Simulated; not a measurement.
# The band structure of 2H-MoS₂ bilayer, 2H (AA') in an electric field

2H-MoS₂ bilayer, 2H (AA'), with a = 3.152 Å in the plane. A PBE calculation by the program (a plane-wave cutoff of 420 eV and 18 × 18 × 1 k-points). The field stands at right angles to the layer. Each panel has its zero at its own valence-band top.

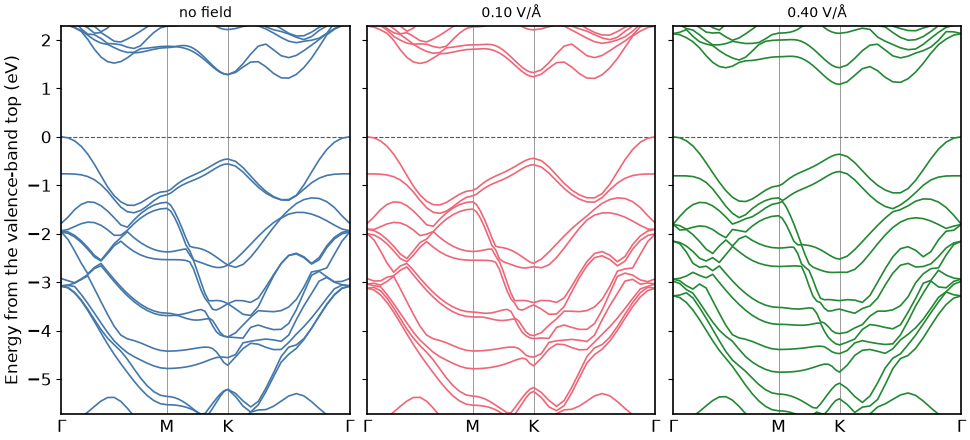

| field | gap on the path (eV) | smallest vertical gap (eV) | valence top | conduction bottom |
| --- | --- | --- | --- | --- |
| no field | 1.21 | 1.74 | Γ | between Γ and K (about 50 % of the way from Γ) |
| 0.10 V/Å | 1.21 | 1.68 | Γ | between Γ and K (about 50 % of the way from Γ) |
| 0.40 V/Å | 1.08 | 1.44 | Γ | K |

The gap on this path is largest with no field, 1.21 eV, and smallest with 0.40 V/Å, 1.08 eV. PBE as a rule gives too small a gap, so the measured one is probably larger. Spin–orbit coupling isn't included.

Measured cost of the runs behind these results (PBE-D3(BJ), MoS2, 6 atoms, k-mesh 18×18×1, cutoff 420 eV), all on 2 threads of Intel Xeon at 2.50GHz (Skylake/Cascade Lake), shared host:

| run | runs | wall time |
| --- | --- | --- |
| SCF, bands and DOS | 1 | 50 s |
| SCF and bands | 2 | 52 to 54 s each |
